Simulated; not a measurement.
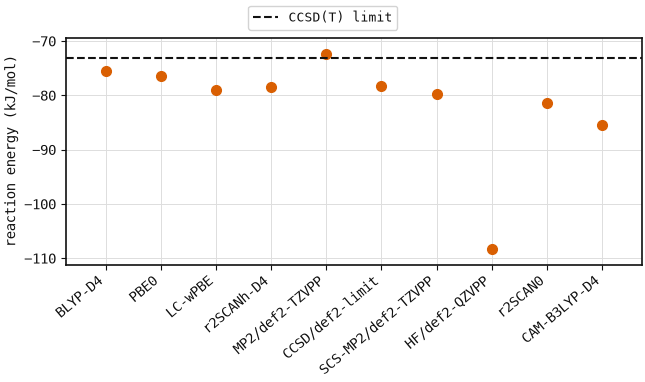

Electronic reaction energy of CH₄BFOS (CSB(O)F) + HF (F) → BHOF₂ (OB(F)F) + CH₄S (CS) (SMILES in brackets) at several levels (functionals in def2-TZVPP unless a basis is named), isolated molecules at PBE0-D4 triple-zeta geometries, minima by their frequencies, no zero-point or thermal terms. The line is frozen-core CCSD(T) at the basis limit (MP2 extrapolated from triple and quadruple zeta, plus CCSD(T) less MP2 in a smaller set). No dispersion term is added to PBE0, LC-wPBE and r2SCAN0. The distance of MP2/def2-TZVPP and SCS-MP2/def2-TZVPP to the limit includes basis error. The limit lies 5.4 kJ/mol from CCSD(T)/def2-TZVPP, so the line itself is uncertain by a part of that.

Q: What range do the values span, the line included?

A: From −108.3 kJ/mol (HF/def2-QZVPP) to −72.3 kJ/mol (MP2/def2-TZVPP).

Q: What do zero-point energy and temperature add?

A: Zero-point change 0.8 kJ/mol; at 298.15 K and 1 bar the CCSD(T) limit plus thermal terms gives an enthalpy of reaction of −75.8 and a free energy of −81.7 kJ/mol (harmonic PBE0-D4 modes, ideal gas).

Known limits of this run: one conformer of each flexible molecule.
